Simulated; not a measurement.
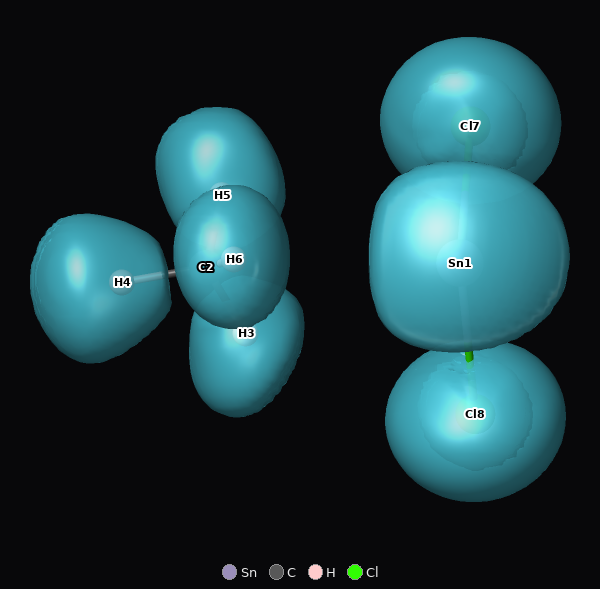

Figure. Cl₂Sn···CH₄. Isosurface of the ELF at 0.8 (cyan), seen at a tilt. Core shells and regions of very low density are left out.

Core potentials replace the inner electrons of Sn.

The calculation used an electronic-structure code, RKS PBE/def2-SVP.

```xyz
8

Sn    0.0530    0.0319   -1.1480
C     1.5290   -0.0559    1.8584
H     0.7320   -0.8232    1.8059
H     2.2043   -0.2888    2.7043
H     1.0777    0.9446    2.0006
H     2.1346   -0.0648    0.9278
Cl   -1.1077    1.9847   -0.3195
Cl   -1.3956   -1.7285   -0.3373
```

> Describe the localisation domains.

The surface consists of four regions around hydrogen nuclei, one lobe on Sn, pointing away from the bonds (lone pairs) and two regions wrapped around Cl (the valence shell of each).

Values along some short contacts:
C2···Sn1 (3.35 Å): the ELF dips to about 0.05 between them. Sn–Cl (2.42 Å): the ELF peaks at about 0.85 in the valence shell of Cl, 0.8 Å from its nucleus, and drops to about 0.15 between the two atoms.

Cost: the PBE/def2-SVP relaxation behind this (8 atoms in its input) took 24 s of wall time on 2 threads of Arm Neoverse V2, with a peak memory of 0.14 GiB. The host was shared, and the program was a development build.
